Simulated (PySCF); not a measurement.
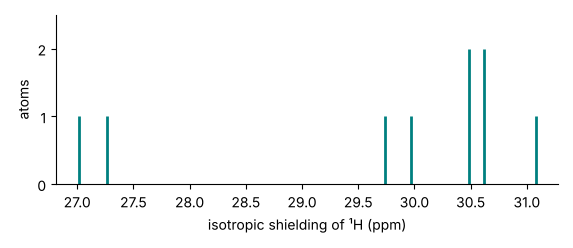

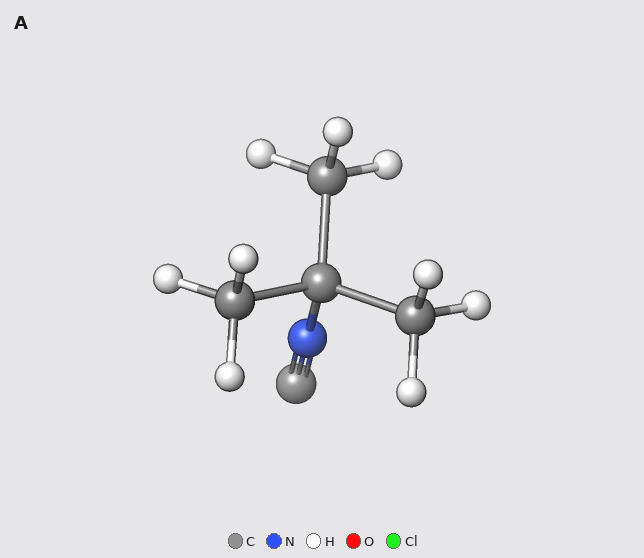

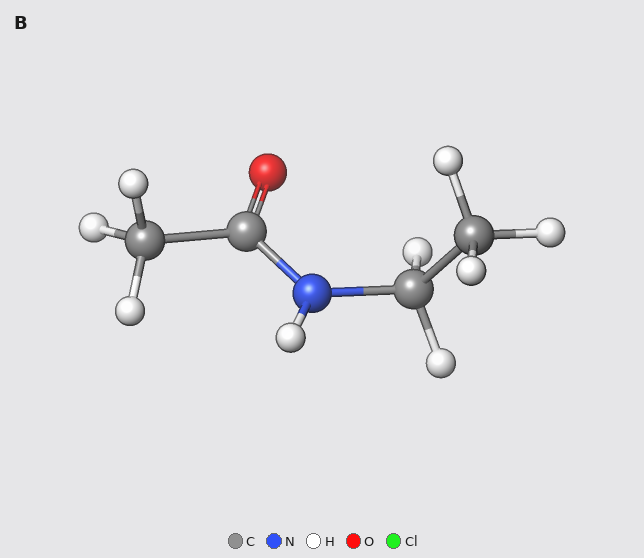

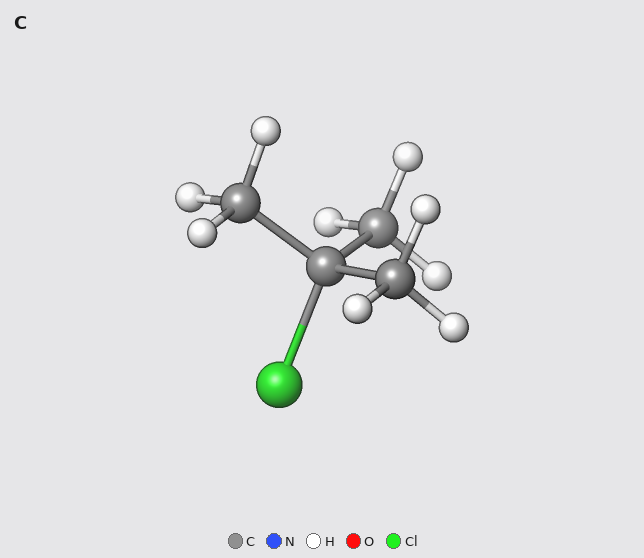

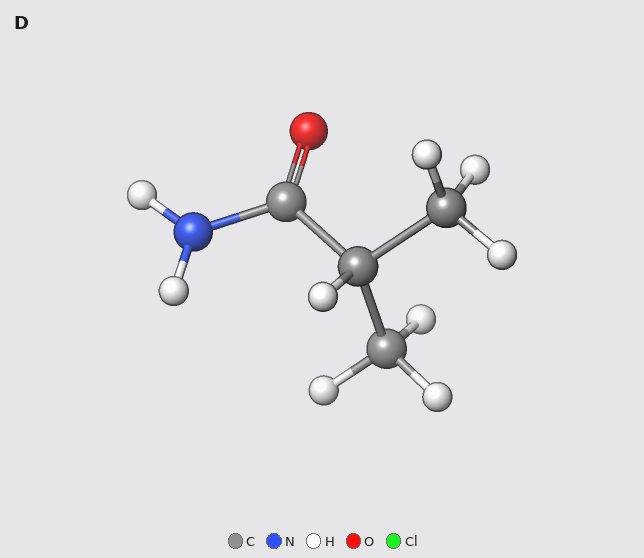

The sticks are computed shieldings of one of the molecules, for one fixed geometry (GFN2-xTB) with near-equal lines merged to their mean. Low shielding means a high chemical shift. Method: GIAO PBE0/pcSseg-1 NMR shielding, non-relativistic, gas phase (PySCF 2.14.0).

Question: Match the spectrum to a structure.

Answer: D, `CC(C)C(N)=O`. Its 9 H atoms give lines at 27.01, 27.26, 29.73, 29.97, 30.48 (2 atoms), 30.62 (2 atoms), 31.08 ppm.

Time and hardware: 4 timed runs behind this (PBE0/pcSseg-1 NMR shielding; inputs of 14 to 15 atoms) took 11 to 20 s of wall time each, on one thread of Intel Xeon at 2.3 GHz (where recorded). Some hosts were shared, so the times are rough.
